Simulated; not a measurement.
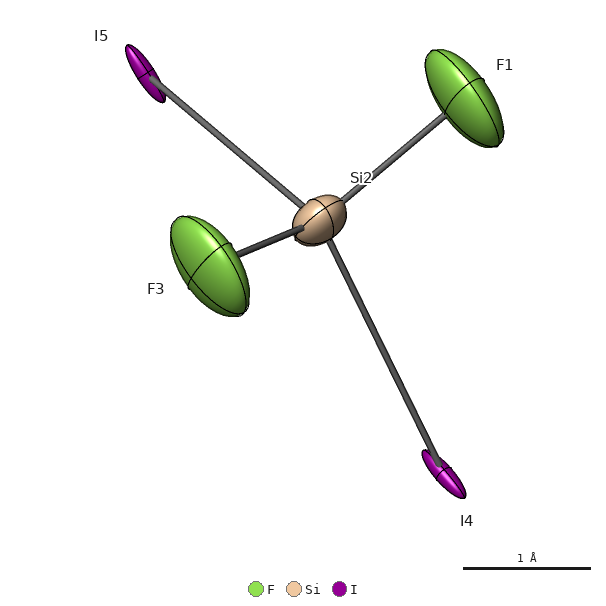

Displacement ellipsoids at the 50 % level, enlarged 3 times, from the internal vibrations of the free molecule (harmonic, no overall translation or rotation; no half-axis is drawn under 0.075 Å). Vibrations computed with RKS PBE0-D4/def2-TZVP, core potentials on I. Temperature: 298 K.

Which atom moves most?

Answer. F1, F3, with U_eq = 0.0067 Å².

List U_eq and the three principal root-mean-square amplitudes for each kind of atom.

| atom | U_eq (Å²) | rms amplitudes (Å) |
| --- | --- | --- |
| F1, F3 | 0.0067 | 0.041, 0.094, 0.099 |
| Si2 | 0.0028 | 0.037, 0.051, 0.067 |
| I4, I5 | 0.0012 | 0.010, 0.016, 0.058 |

Timing: a run of the PBE0-D4/def2-TZVP vibrational analysis behind this (5 atoms in its input) needed 86 s (wall time) on 4 threads of Arm Neoverse V1. The host was shared with other jobs. The program was a development build.
